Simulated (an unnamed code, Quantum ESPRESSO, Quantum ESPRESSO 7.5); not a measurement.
**LiCl(001): dielectric constant from slabs in a field**

Wanted: electronic and ionic screening from finite-field slabs, the first being LiCl(001), 5 layers.

Method: plane-wave DFT, PBEsol, GBRV ultrasoft pseudopotentials (geometry by the unnamed code with PAW datasets; geometry under PBE), in Quantum ESPRESSO 7.5.

## (1) Set-up

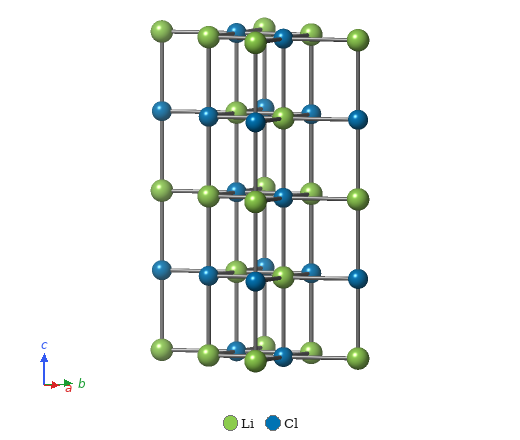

The starting structure, seen from the side, with the c axis up (lithium green, chlorine blue). 2×1×1 cells are drawn. Some periodic images of atoms are drawn too.

The cell holds 10 atoms: 5 Li and 5 Cl. Its edges and angles: a = 3.642 Å, b = 3.642 Å, c = 26.300 Å, α = 90.0°, β = 90.0°, γ = 90.0°. It derives from LiCl. Vacuum lies along c.

Coordinates:

```cif
data_structure
_symmetry_space_group_name_H-M 'P 1'
_symmetry_Int_Tables_number 1
_cell_length_a 3.6416
_cell_length_b 3.6416
_cell_length_c 26.3000
_cell_angle_alpha 90.000
_cell_angle_beta 90.000
_cell_angle_gamma 90.000
_cell_volume 348.77
loop_
_atom_site_label
_atom_site_type_symbol
_atom_site_fract_x
_atom_site_fract_y
_atom_site_fract_z
_atom_site_occupancy
Li1 Li 0.00000 0.00000 0.30418 1
Cl2 Cl 0.50000 0.50000 0.30418 1
Li3 Li 0.50000 0.50000 0.40209 1
Cl4 Cl 0.00000 0.00000 0.40209 1
Li5 Li 0.00000 0.00000 0.50000 1
Cl6 Cl 0.50000 0.50000 0.50000 1
Li7 Li 0.50000 0.50000 0.59791 1
Cl8 Cl 0.00000 0.00000 0.59791 1
Li9 Li 0.00000 0.00000 0.69582 1
Cl10 Cl 0.50000 0.50000 0.69582 1
```

## (2) Relaxation with the unnamed code, 5 layers

A relaxation in the unnamed code fixes the structure of this slab for the runs on it.

File input.yaml:

```yaml
crystal:
  lattice:
    - [3.6415999231, 0.0, 0.0]
    - [0.0, 3.6415999231, 0.0]
    - [0.0, 0.0, 26.3]
  atoms:
    - { symbol: Li, position: [0.0, 0.0, 0.3041825095] }
    - { symbol: Cl, position: [0.5, 0.5, 0.3041825095] }
    - { symbol: Li, position: [0.5, 0.5, 0.4020912548] }
    - { symbol: Cl, position: [0.0, 0.0, 0.4020912548] }
    - { symbol: Li, position: [0.0, 0.0, 0.5] }
    - { symbol: Cl, position: [0.5, 0.5, 0.5] }
    - { symbol: Li, position: [0.5, 0.5, 0.5979087452] }
    - { symbol: Cl, position: [0.0, 0.0, 0.5979087452] }
    - { symbol: Li, position: [0.0, 0.0, 0.6958174905] }
    - { symbol: Cl, position: [0.5, 0.5, 0.6958174905] }
kpoints:
  mp_grid: { grid: [6, 6, 1] }
hamiltonian:
  xc: pbe
scf:
  occupations: { method: fixed }
  convergence: { dr2_threshold: 1.0e-09 }
efield:
  axis: 3
  dipole_correction: true
  ramp_position: 0.97
  ramp_width: 0.04
relax:
  f_tol: 0.003
output:
  write_potential: true
  write_density: true
  volumetric_format: npy
```

Started as:

```console
dft run input.yaml --threads 8 --pin off --max-ram 16384MiB --backend cpu --events-out ev --progress --plain --runs-dir out
```

Numbers of over 12 decimals in the logs are rounded to 6 here.

Output:

```text
Engine: dft, aarch64-unknown-linux-gnu
Pseudopotentials: kind: paw
Pseudopotential: Li, paw, valence charge 3, recommended cutoff 420 eV (normal), Li.paw
Pseudopotential: Cl, paw, valence charge 7, recommended cutoff 420 eV (normal), Cl.paw
Functional definition: PBE
  parameter kappa = 0.804
  parameter beta = 0.066725
  exchange = pbe_x(kappa = kappa, mu = beta*pi^2/3)
  correlation = pbe_c(beta = beta)
Crystal: 10 atoms, lattice volume = 348.771 Å³
Basis set: ecut = 420 eV, 6783 PW (Γ), exchange–correlation on 50×50×360 points (8 copies of the dense FFT grid, shifted against one another)
Bands: 35, of which v1, the nominal top of the filled ones, is band 25 counted from 1 (24 counted from 0)
Symmetry: 8 space group operations
k-points: 10 of 36
Non-local potential: Li, projectors of the file, l = 0: 3, l = 1: 2, l = 2: 1
Non-local potential: Cl, projectors of the file, l = 0: 2, l = 1: 2, l = 2: 2
PAW form: soft (Blöchl's): semilocal exchange-correlation on the pseudo side does not see the compensation charge
PAW one-centre angular grid: Li, 110 points (default); XC on 64 Gauss nodes
PAW one-centre angular grid: Cl, 110 points (default); XC on 64 Gauss nodes
Initial density: superposition of atomic densities (neutral atoms: chi_scale 0, normalization atom), corrected by the library's trained network
Initial wavefunctions: pseudopotential atomic-orbital guess
Functional: x = pbe(κ = 0.804, μ = 0.219515), c = pbe(β = 0.066725)
SCF iter   1: F=—  HF=-6438.903530 eV  |F-HF|=—  |Δ(HF+E_count)|=         —  Δρ=3.92e-4  dr2=1.48e-3  ethr=1.77e-3  p=-0.000 e·Å  D=-1.20e-4 V/Å  ΔV_dip=0.00 eV  dr2_dipole=1.25e-7  V_vac-E_F(+/−)=6.63/6.63 eV  ⟨swp⟩=5.7  Hψ=1386  notcnv=0  defer=74
efield: sawtooth ramp at fractional position 0.9700 (set: `efield.ramp_position`, or a place that a band, a saddle search or an elastic batch's reference lends), width 0.0400; the density the first Hamiltonian is built on has a dipole p = -0.000 e·Å; the dipole correction subtracts the counter field D = -1.20e-4 V/Å, which shifts the + side's vacuum level by +0.00 eV against the − side's; the planar-averaged density in the ramp window peaks in size at 7.5e-6 e/Å³
preconditioner: auto → Resta (q_TF=auto, 1.974 Å⁻¹)  ε∞=2.1  [insulator: Δε(μ)=5.465 eV  Ē_g=12.249 eV  n_scr=52 (ndim 8)  ℏωp=12.6 eV  f_vac=0.481  ε∞_Penn≈2.1  vacuum switching on, ρ_ref=1.1e-2 e/Å³]
SCF iter   2: F=—  HF=-6438.903099 eV  |F-HF|=—  |Δ(HF+E_count)|=   4.31e-4  Δρ=2.01e-4  dr2=2.42e-4  ethr=2.96e-6  p=0.000 e·Å  D=9.20e-7 V/Å  ΔV_dip=-0.00 eV  dr2_dipole=5.77e-9  V_vac-E_F(+/−)=6.56/6.56 eV  ⟨swp⟩=3.8  Hψ=737  notcnv=0  defer=80
density mixer auto → msr1: gapped (density of states about μ 0.00 of a free-electron gas's, 52 screened modes)
SCF iter   3: F=—  HF=-6438.903039 eV  |F-HF|=—  |Δ(HF+E_count)|=   6.02e-5  Δρ=7.37e-5  dr2=3.32e-5  ethr=4.84e-7  p=-0.000 e·Å  D=-1.05e-5 V/Å  ΔV_dip=0.00 eV  dr2_dipole=6.63e-10  V_vac-E_F(+/−)=6.53/6.53 eV  ⟨swp⟩=2.1  Hψ=491  notcnv=0  defer=80
SCF iter   4: F=—  HF=-6438.903063 eV  |F-HF|=—  |Δ(HF+E_count)|=   2.38e-5  Δρ=1.88e-5  dr2=1.82e-6  ethr=6.65e-8  p=0.000 e·Å  D=2.88e-6 V/Å  ΔV_dip=-0.00 eV  dr2_dipole=1.28e-10  V_vac-E_F(+/−)=6.52/6.52 eV  ⟨swp⟩=2.6  Hψ=497  notcnv=0  defer=80
SCF iter   5: F=—  HF=-6438.902840 eV  |F-HF|=—  |Δ(HF+E_count)|=   2.22e-4  Δρ=4.55e-6  dr2=6.31e-8  ethr=3.64e-9  p=-0.000 e·Å  D=-3.07e-6 V/Å  ΔV_dip=0.00 eV  dr2_dipole=1.46e-10  V_vac-E_F(+/−)=6.51/6.51 eV  ⟨swp⟩=2.0  Hψ=516  notcnv=0  defer=80
SCF iter   6: F=—  HF=-6438.902841 eV  |F-HF|=—  |Δ(HF+E_count)|=   3.12e-7  Δρ=1.08e-6  dr2=6.78e-9  ethr=1.26e-10  p=0.000 e·Å  D=3.55e-6 V/Å  ΔV_dip=-0.00 eV  dr2_dipole=2.11e-10  V_vac-E_F(+/−)=6.51/6.51 eV  ⟨swp⟩=2.0  Hψ=498  notcnv=0  defer=80
SCF iter   7: F=-6438.902841 eV  HF=-6438.902841 eV  |F-HF|=4.70e-10  |Δ(HF+E_count)|=   1.25e-9  Δρ=2.83e-7  dr2=2.77e-10  ethr=2.00e-12  p=-0.000 e·Å  D=-8.54e-7 V/Å  ΔV_dip=0.00 eV  dr2_dipole=7.53e-12  V_vac-E_F(+/−)=6.51/6.51 eV  ⟨swp⟩=7.6  Hψ=1787  notcnv=0
SCF 1 converged in 7 iterations: F = -6438.902841 eV  dr2 = 2.77e-10
  greatest PAW one-centre occupation: 1.000 electrons in one spin orbital (limit 2), on the Li atom at site 0 (counted from 0), in its partial waves of l = 0
relax step   1: F+E_penalty+E_count = -6438.90284081 eV  Δ(F+E_penalty+E_count) = +0.000e0 eV  max|allowed force component| = 3.198e-1 eV/Å  Δτ_max = 0.0000 Å  (7 SCF iters, accepted)
Initial density: handed on by an earlier stage of this run
Initial wavefunctions: those handed on with the density
iter 1 solved again at ethr=1.91e-4 eV; its pass at ethr=3.10e-3 eV (dr2=9.57e-2 eV) is discarded
SCF iter   1: F=—  HF=-6438.962093 eV  |F-HF|=—  |Δ(HF+E_count)|=         —  Δρ=1.88e-3  dr2=9.63e-2  ethr=1.91e-4  p=-0.000 e·Å  D=-3.63e-7 V/Å  ΔV_dip=0.00 eV  dr2_dipole=2.07e-11  V_vac-E_F(+/−)=6.54/6.54 eV  ⟨swp⟩=1.4  Hψ=1366  notcnv=0  defer=68
efield: sawtooth ramp at fractional position 0.9700 (set: `efield.ramp_position`, or a place that a band, a saddle search or an elastic batch's reference lends), width 0.0400; the density the first Hamiltonian is built on has a dipole p = -0.000 e·Å; the dipole correction subtracts the counter field D = -3.63e-7 V/Å, which shifts the + side's vacuum level by +0.00 eV against the − side's; the planar-averaged density in the ramp window peaks in size at 4.0e-7 e/Å³
preconditioner: auto → Resta (q_TF=auto, 1.974 Å⁻¹)  ε∞=2.0  [insulator: Δε(μ)=5.777 eV  Ē_g=12.304 eV  n_scr=52 (ndim 8)  ℏωp=12.6 eV  f_vac=0.481  ε∞_Penn≈2.0  vacuum switching on, ρ_ref=1.1e-2 e/Å³]
SCF iter   2: F=—  HF=-6438.939622 eV  |F-HF|=—  |Δ(HF+E_count)|=   2.25e-2  Δρ=1.06e-3  dr2=1.08e-2  ethr=1.91e-4  p=0.000 e·Å  D=8.42e-7 V/Å  ΔV_dip=-0.00 eV  dr2_dipole=7.12e-15  V_vac-E_F(+/−)=6.98/6.98 eV  ⟨swp⟩=3.1  Hψ=468  notcnv=0  defer=80  κ⁻¹=1.0e0(r=1)
density mixer auto → broyden: gapped, where msr1 would fit the directions that read negative (density of states about μ 0.00 of a free-electron gas's, 52 screened modes)
SCF iter   3: F=—  HF=-6438.937758 eV  |F-HF|=—  |Δ(HF+E_count)|=   1.86e-3  Δρ=4.34e-4  dr2=1.72e-3  ethr=2.15e-5  p=0.000 e·Å  D=8.63e-7 V/Å  ΔV_dip=-0.00 eV  dr2_dipole=2.11e-13  V_vac-E_F(+/−)=7.14/7.14 eV  ⟨swp⟩=3.4  Hψ=513  notcnv=0  defer=80  κ⁻¹=4.0e-2(r=2)
SCF iter   4: F=—  HF=-6438.937428 eV  |F-HF|=—  |Δ(HF+E_count)|=   3.30e-4  Δρ=1.75e-4  dr2=7.81e-5  ethr=3.44e-6  p=0.000 e·Å  D=1.06e-6 V/Å  ΔV_dip=-0.00 eV  dr2_dipole=2.16e-13  V_vac-E_F(+/−)=7.23/7.23 eV  ⟨swp⟩=3.2  Hψ=561  notcnv=0  defer=80  κ⁻¹=7.2e-4(r=3)
[...]
SCF iter   5: F=—  HF=-6438.963422 eV  |F-HF|=—  |Δ(HF+E_count)|=   8.38e-8  Δρ=2.44e-5  dr2=1.20e-6  ethr=1.45e-8  p=0.000 e·Å  D=2.67e-7 V/Å  ΔV_dip=-0.00 eV  dr2_dipole=1.83e-15  V_vac-E_F(+/−)=7.08/7.08 eV  ⟨swp⟩=1.9  Hψ=471  notcnv=0  defer=66  κ⁻¹=9.7e-5(r=4)
SCF iter   6: F=—  HF=-6438.963203 eV  |F-HF|=—  |Δ(HF+E_count)|=   2.20e-4  Δρ=2.51e-6  dr2=1.06e-8  ethr=2.40e-9  p=0.000 e·Å  D=2.85e-7 V/Å  ΔV_dip=-0.00 eV  dr2_dipole=7.67e-14  V_vac-E_F(+/−)=7.08/7.08 eV  ⟨swp⟩=2.4  Hψ=485  notcnv=0  defer=54  κ⁻¹=6.1e-7(r=5)
SCF iter   7: F=—  HF=-6438.963203 eV  |F-HF|=—  |Δ(HF+E_count)|=   2.16e-8  Δρ=8.56e-7  dr2=1.25e-9  ethr=2.00e-12  p=0.000 e·Å  D=1.71e-7 V/Å  ΔV_dip=-0.00 eV  dr2_dipole=7.46e-14  V_vac-E_F(+/−)=7.08/7.08 eV  ⟨swp⟩=8.0  Hψ=1867  notcnv=0  κ⁻¹=6.7e-8(r=6)
SCF iter   8: F=-6438.963203 eV  HF=-6438.963203 eV  |F-HF|=6.29e-10  |Δ(HF+E_count)|=   2.21e-9  Δρ=1.24e-7  dr2=4.31e-11  ethr=2.00e-12  p=0.000 e·Å  D=2.63e-7 V/Å  ΔV_dip=-0.00 eV  dr2_dipole=4.97e-15  V_vac-E_F(+/−)=7.08/7.08 eV  ⟨swp⟩=7.0  Hψ=1578  notcnv=0
SCF 3 converged in 8 iterations: F = -6438.963203 eV  dr2 = 4.31e-11
relax step   3: F+E_penalty+E_count = -6438.96320270 eV  Δ(F+E_penalty+E_count) = -2.597e-2 eV  max|allowed force component| = 3.314e-2 eV/Å  Δτ_max = 0.0716 Å  (8 SCF iters, accepted)
[...]
relax step   4: F+E_penalty+E_count = -6438.96426467 eV  Δ(F+E_penalty+E_count) = -1.062e-3 eV  max|allowed force component| = 2.041e-2 eV/Å  Δτ_max = 0.0126 Å  (6 SCF iters, accepted)
SCF iter   1: F=—  HF=-6438.964937 eV  |F-HF|=—  |Δ(HF+E_count)|=         —  Δρ=2.14e-4  dr2=4.95e-4  ethr=7.24e-6  p=0.000 e·Å  D=3.95e-8 V/Å  ΔV_dip=-0.00 eV  dr2_dipole=1.17e-13  V_vac-E_F(+/−)=7.09/7.09 eV  ⟨swp⟩=3.8  Hψ=751  notcnv=0  defer=80
efield: sawtooth ramp at fractional position 0.9700 (set: `efield.ramp_position`, or a place that a band, a saddle search or an elastic batch's reference lends), width 0.0400; the density the first Hamiltonian is built on has a dipole p = 0.000 e·Å; the dipole correction subtracts the counter field D = 3.95e-8 V/Å, which shifts the + side's vacuum level by -0.00 eV against the − side's; the planar-averaged density in the ramp window peaks in size at 2.0e-7 e/Å³
preconditioner: auto → Resta (q_TF=auto, 1.974 Å⁻¹)  ε∞=2.0  [insulator: Δε(μ)=5.876 eV  Ē_g=12.393 eV  n_scr=52 (ndim 8)  ℏωp=12.6 eV  f_vac=0.481  ε∞_Penn≈2.0  vacuum switching on, ρ_ref=1.1e-2 e/Å³]
SCF iter   2: F=—  HF=-6438.964790 eV  |F-HF|=—  |Δ(HF+E_count)|=   1.47e-4  Δρ=8.25e-5  dr2=2.55e-5  ethr=9.90e-7  p=-0.000 e·Å  D=-5.06e-8 V/Å  ΔV_dip=0.00 eV  dr2_dipole=2.10e-14  V_vac-E_F(+/−)=7.09/7.09 eV  ⟨swp⟩=2.0  Hψ=569  notcnv=0  defer=78  κ⁻¹=1.0e0(r=1)
density mixer auto → broyden: gapped, where msr1 would fit the directions that read negative (density of states about μ 0.00 of a free-electron gas's, 52 screened modes)
SCF iter   3: F=—  HF=-6438.964788 eV  |F-HF|=—  |Δ(HF+E_count)|=   2.39e-6  Δρ=3.82e-5  dr2=4.64e-6  ethr=5.10e-8  p=-0.000 e·Å  D=-1.23e-8 V/Å  ΔV_dip=0.00 eV  dr2_dipole=1.23e-13  V_vac-E_F(+/−)=7.09/7.09 eV  ⟨swp⟩=2.7  Hψ=472  notcnv=0  defer=49  κ⁻¹=1.2e-2(r=2)
SCF iter   4: F=—  HF=-6438.964569 eV  |F-HF|=—  |Δ(HF+E_count)|=   2.19e-4  Δρ=5.50e-6  dr2=1.03e-7  ethr=9.29e-9  p=-0.000 e·Å  D=-1.81e-7 V/Å  ΔV_dip=0.00 eV  dr2_dipole=5.52e-14  V_vac-E_F(+/−)=7.10/7.10 eV  ⟨swp⟩=2.1  Hψ=524  notcnv=0  defer=43  κ⁻¹=2.4e-4(r=3)
SCF iter   5: F=—  HF=-6438.964569 eV  |F-HF|=—  |Δ(HF+E_count)|=   5.60e-8  Δρ=1.82e-6  dr2=8.31e-9  ethr=2.06e-10  p=-0.000 e·Å  D=-8.95e-8 V/Å  ΔV_dip=0.00 eV  dr2_dipole=3.40e-15  V_vac-E_F(+/−)=7.10/7.10 eV  ⟨swp⟩=2.0  Hψ=447  notcnv=0  defer=43  κ⁻¹=3.5e-5(r=4)
SCF iter   6: F=-6438.964569 eV  HF=-6438.964569 eV  |F-HF|=6.52e-10  |Δ(HF+E_count)|=   1.19e-8  Δρ=3.45e-7  dr2=1.90e-10  ethr=2.00e-12  p=-0.000 e·Å  D=-9.82e-8 V/Å  ΔV_dip=0.00 eV  dr2_dipole=9.08e-15  V_vac-E_F(+/−)=7.10/7.10 eV  ⟨swp⟩=7.4  Hψ=1793  notcnv=0
SCF 5 converged in 6 iterations: F = -6438.964569 eV  dr2 = 1.90e-10
  greatest PAW one-centre occupation: 1.000 electrons in one spin orbital (limit 2), on the Li atom at site 8 (counted from 0), in its partial waves of l = 0
relax step   5: F+E_penalty+E_count = -6438.96456913 eV  Δ(F+E_penalty+E_count) = -3.045e-4 eV  max|allowed force component| = 1.579e-3 eV/Å  Δτ_max = 0.0080 Å  (6 SCF iters, accepted)
NSCF: frozen V_eff on 10 k-points
the search or the solves at the SCF's close seem to have found levels that the self-consistency loop had missed (the run counts 1). By its estimate they hold under 1e-12 electrons; where the run keeps them, the occupations were computed again with them
SCF converged after 6 iterations
Stability not checked: this state was not tested for a lower state beside it, because the mixer in use, unlike msr1, does not test its closes by its own steps (another_mixer; see scf.mixing.algorithm and scf.lower_state_search)
Free energy (F): -6438.964569 eV
Harris-Foulkes:  -6438.964569 eV  (|F-HF|=6.52e-10)
Internal energy: -6438.964569 eV  (E = F + TS)
E sigma→0 (E₀):  -6438.964569 eV
Fermi energy:    -2.835388 eV
Dipole field:    D = -0.000000 V/Å  (p = -0.000000 e·Å, saw-weighted, corrected)
Work function:   Φ+ = 7.0967 eV   Φ− = 7.0968 eV
Levels:          The Fermi level and band energies are counted from a zero that moves with the ramp; work functions are not
--- Per-component energies (eV) ---
  E_band       = -739.520766
  E_kinetic    = 916.511200
  E_local      = -21654.952176  (includes V_loc(G=0)·N_el)
  E_nonlocal   = -23.885447
  E_hartree    = 10377.341272
  E_xc         = -592.327264
  E_vxc        = -683.208268  (∫ρ·V_xc dr)
  E_paw        = -3402.053207  (= ΣΔE_a)
  E_vpaw       = -48.668721  (= ΣTr[D̂ρ^β])
  E_aug_tail   = 0.000485  (compensation charges beyond the density's cutoff)
  E_efield     = 0.000000  (sawtooth field / dipole correction)
  E_vefield    = 0.000000  (∫n·V_field dr)
  E_ewald      = 7940.400569
  E_smearing   = -0.000000  (= −TS)
  E_closure    = -0.000000  (closes the sum)
  Σ components = -6438.964569   (vs F -6438.964569, Δ=0.00e0)
--- Forces (eV/Å), atoms counted from 1 ---
  atom   1  Li    -0.00000000     0.00000000    -0.00009298
  atom   2  Cl    -0.00000000     0.00000000     0.00077262
  atom   3  Li     0.00000000     0.00000000    -0.00157902
  atom   4  Cl     0.00000000     0.00000000     0.00143026
  atom   5  Li    -0.00000000     0.00000000     0.00000008
  atom   6  Cl    -0.00000000     0.00000000     0.00000005
  atom   7  Li     0.00000000     0.00000000     0.00157916
  atom   8  Cl    -0.00000000     0.00000000    -0.00143054
  atom   9  Li     0.00000000     0.00000000     0.00009305
  atom  10  Cl     0.00000000     0.00000000    -0.00077275
  max |Σ_I F_I| component: 5.13e-8 eV/Å
--- Band table (eV; the first three rows and the last of 10) ---
  k-point 0: bands = [... 21 lower, -3.0048, -2.9954, -2.8824, -2.8824, 3.0302, 3.1337, 3.9998, 4.5533, ... 6 higher]
  k-point 1: bands = [... 21 lower, -3.0451, -2.9632, -2.9559, -2.8623, 3.4451, 3.4593, 4.2475, 4.7778, ... 6 higher]
  k-point 2: bands = [... 21 lower, -3.1044, -3.0210, -2.8677, -2.8468, 3.9767, 4.1241, 4.3782, 4.6343, ... 6 higher]
  k-point 9: bands = [... 21 lower, -4.0434, -3.7970, -3.3336, -3.3334, 4.9588, 5.0760, 5.1229, 5.6138, ... 6 higher]
--- Relaxed structure (5 steps of the walk, 5 accepted, 0 SCFs on fresh bases) ---
  F+E_penalty+E_count = -6438.96456913 eV   max|allowed force component| = 1.579e-3 eV/Å
  atoms:
    - { symbol: Li, position: [0, 0.0, 0.309494] }
    - { symbol: Cl, position: [0.5, 0.5, 0.302333] }
    - { symbol: Li, position: [0.5, 0.5, 0.399846] }
    - { symbol: Cl, position: [0, 0.0, 0.402360] }
    - { symbol: Li, position: [0, 0.0, 0.500000] }
    - { symbol: Cl, position: [0.5, 0.5, 0.500000] }
    - { symbol: Li, position: [0.5, 0.5, 0.600154] }
    - { symbol: Cl, position: [0, 0.0, 0.597640] }
    - { symbol: Li, position: [0, 0.0, 0.690506] }
    - { symbol: Cl, position: [0.5, 0.5, 0.697667] }
```

The job ended after 6.9 s (8 threads of Arm Neoverse V2, shared host; peak memory 0.76 GiB).

The steps of the relaxation:

| step | energy less that of the first step (eV) | largest force component (eV/Å) |
| --- | --- | --- |
| 1 | 0.0000 | 0.3198 |
| 2 | -0.0344 | 0.2305 |
| 3 | -0.0604 | 0.0331 |
| 4 | -0.0614 | 0.0204 |
| 5 | -0.0617 | 0.0016 |

Forces are held to the 8 operations that the run works with; a distortion that breaks them can't arise in this run.

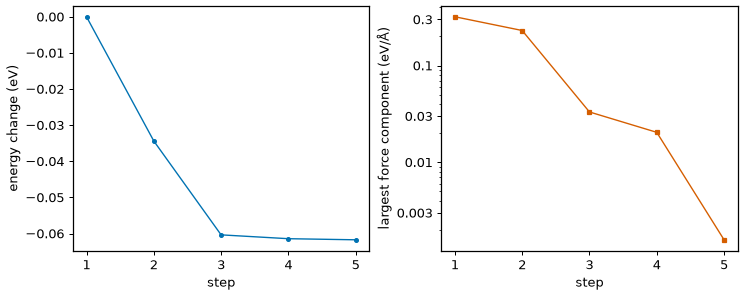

Energy and largest force along the relaxation.

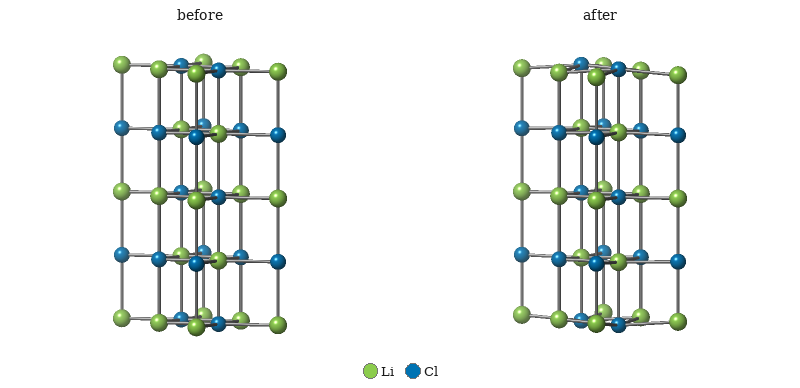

The structure before and after the relaxation, drawn at the same scale.

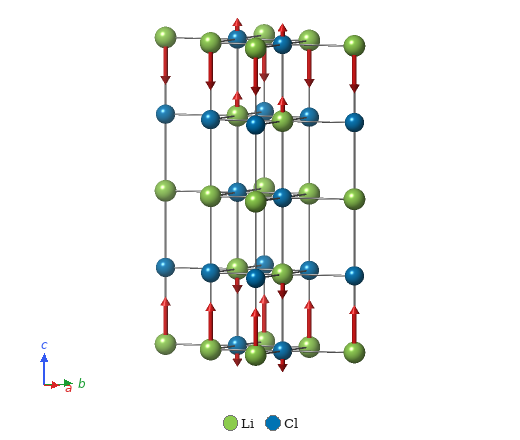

Displacements in the relaxation, exaggerated; the longest in the cell stands for 0.14 Å. 2×1×1 cells are drawn. Some periodic images of atoms are drawn too.

The atoms that moved most (Å):

| atom | dx | dy | dz | length |
| --- | --- | --- | --- | --- |
| Li1 | 0.000 | 0.000 | 0.140 | 0.140 |
| Li9 | 0.000 | 0.000 | -0.140 | 0.140 |
| Li7 | 0.000 | 0.000 | 0.059 | 0.059 |
| Li3 | 0.000 | 0.000 | -0.059 | 0.059 |
| Cl2 | 0.000 | 0.000 | -0.049 | 0.049 |
| Cl10 | 0.000 | 0.000 | 0.049 | 0.049 |
| Cl8 | 0.000 | 0.000 | -0.007 | 0.007 |
| Cl4 | 0.000 | 0.000 | 0.007 | 0.007 |

The relaxation lowers the energy by 6 meV an atom.

Numbers from this step:

```
free energy                                                     : -6438.9646 eV
gap by band count                                               : 5.866 eV
symmetry operations                                             : 8
dipole along the normal                                         : -2.10e-9 e·Å
valence top, on the run's zero                                  : -2.835 eV
vacuum level at the upper face over the valence top of the mesh : 7.097 eV
vacuum level at the lower face over the valence top of the mesh : 7.097 eV
```

[end of part 1 of 7]

[Logs are printed without paths, hosts, clocks, repeated set-up lines and the standing remarks that a program may print on its own settings, such as how far it seeks lower states.]

[Hosts, paths, dates, database ids (printed as entryN), source tags and the programs' standing remarks are cut or masked in the printed files.]

[Maps of the electrostatic potential energy from the unnamed code leave out the sawtooth potential of an applied field or a dipole correction, so their vacuum need not be flat; planar profiles and work functions include it.]
